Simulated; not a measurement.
# Layer-resolved density of states of Cl/Co(0001)

The density of states of Cl/Co(0001), projected onto the atoms of each layer (PBE, 6 × 6 k-points in the plane). Symbols along the top name the layers, the dashed line is the Fermi level. The brightest or darkest 1 % of values share one colour.

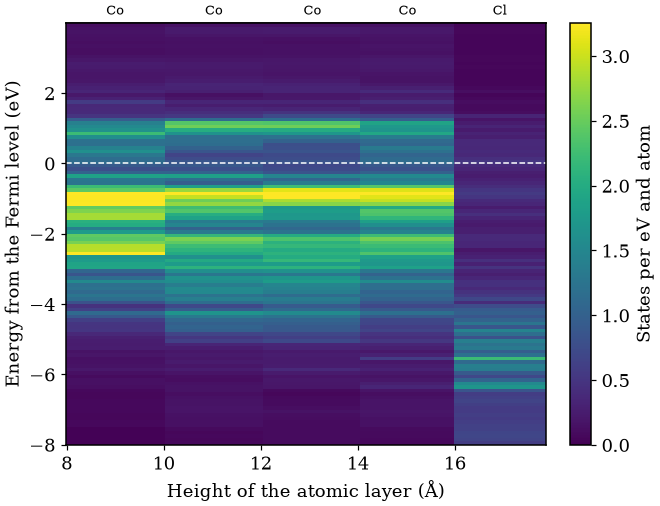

Within 1 eV of the Fermi level the Co layers at 9.0 and 15.0 Å have the most states, 1.66 per eV and atom, and the Cl layer at 16.9 Å the fewest, 0.37. There is one Cl atom to 10.9 Å² of surface. Cl sits on the upper face alone, in fcc hollows; whether it would rather sit elsewhere isn't told here. The lower face is bare.

Unless a measurement is named, the values are calculated.

Run time: 12 min on 4 threads of Arm Neoverse V1, shared host (relaxation of atoms and DOS, PBE, spin-polarised, Co8Cl, 18 atoms, k-mesh 6×6×1, cutoff 420 eV).
